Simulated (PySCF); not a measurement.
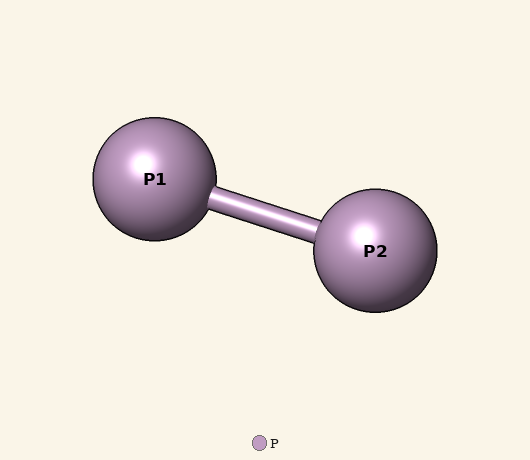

The atoms are numbered. The geometry was computed by an optimisation with PBE0-D3(BJ)/def2-SVP. No frequency run is at hand to confirm it as a minimum.

List the bonds and their lengths.

```json
{"bond": "P1–P2", "length (Å)": "1.891"}
```

Cost: the PBE0-D3(BJ)/def2-SVP geometry optimisation behind this (2 atoms in its input) needed 1.4 s (wall time) on one thread of Arm Neoverse V1, with a peak memory of 0.24 GiB. The host was shared with other jobs, which can slow a run.
